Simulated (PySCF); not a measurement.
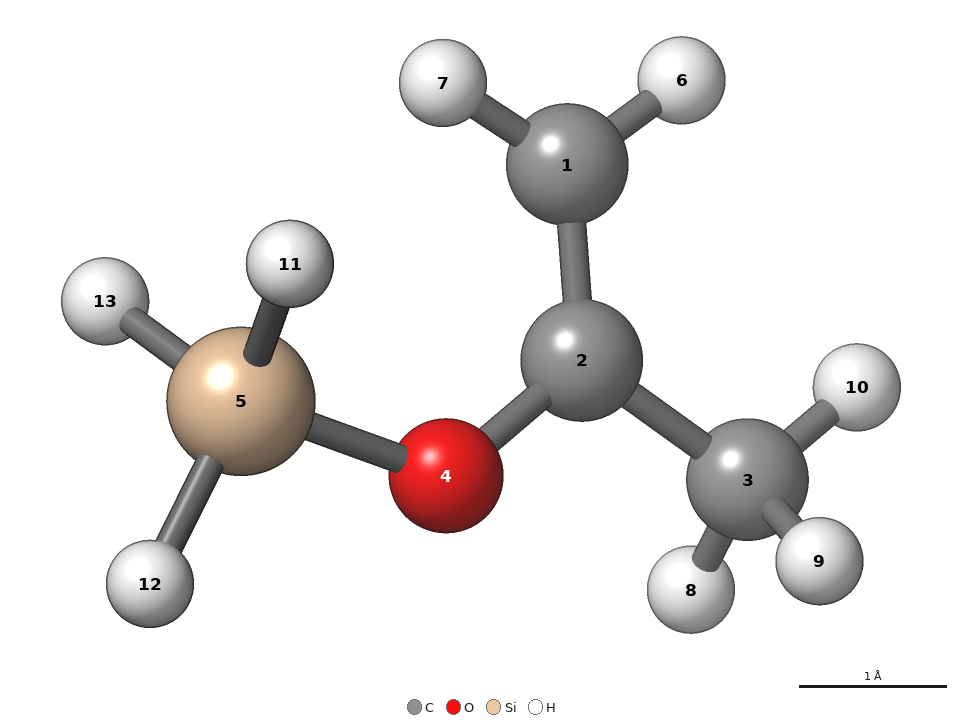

The atoms are numbered. The computed structure is the end point of a PBE0-D3(BJ)/def2-SVP optimisation. No frequency run is at hand to confirm it as a minimum.

Estimate the angles C2–C1–H6, C2–C1–H7, C1–C2–C3, C1–C2–O4, C3–C2–O4, C2–C3–H8, C2–C3–H9, C2–C3–H10, C2–O4–Si5, O4–Si5–H11, O4–Si5–H12, O4–Si5–H13.

| angle | degrees |
| --- | --- |
| C2–C1–H6 | 120.2 |
| C2–C1–H7 | 122.3 |
| C1–C2–C3 | 124.8 |
| C1–C2–O4 | 123.9 |
| C3–C2–O4 | 111.4 |
| C2–C3–H8 | 109.9 |
| C2–C3–H9 | 109.8 |
| C2–C3–H10 | 111.7 |
| C2–O4–Si5 | 127.0 |
| O4–Si5–H11 | 110.7 |
| O4–Si5–H12 | 105.1 |
| O4–Si5–H13 | 110.6 |

The PBE0-D3(BJ)/def2-SVP geometry optimisation behind this (13 atoms in its input) took 42 s of wall time on one thread of Arm Neoverse V1, with a peak memory of 0.47 GiB. The host was shared with other jobs, which can slow a run.
